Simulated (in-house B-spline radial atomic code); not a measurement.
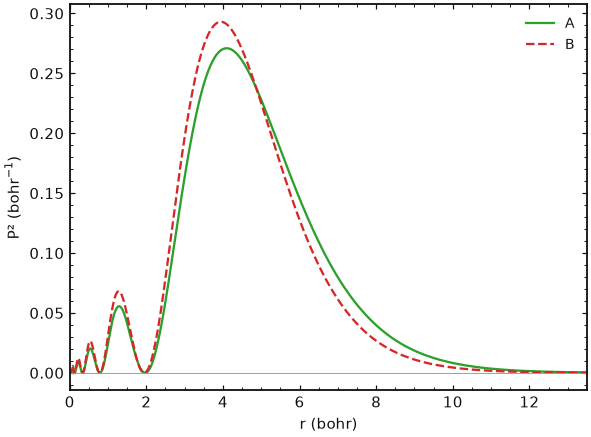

Atomic lanthanum (La) in [Xe] 5d1 6s2 (high spin) was computed by two methods: Hartree-Fock; PBEsol. Both runs are non-relativistic, spin-polarised and spherical. Computed with an in-house B-spline radial code.

The plot shows P² of the 6s up orbital in both runs.

Assign A and B.

Answer. A is Hartree-Fock (⟨r⟩ = 4.83 bohr, eigenvalue −4.84 eV); B is PBEsol (⟨r⟩ = 4.53 bohr, eigenvalue −3.62 eV).

Of two timed runs behind this, the shorter took 0.13 s of wall time and the longer 0.25 s, on one thread (processor not recorded).
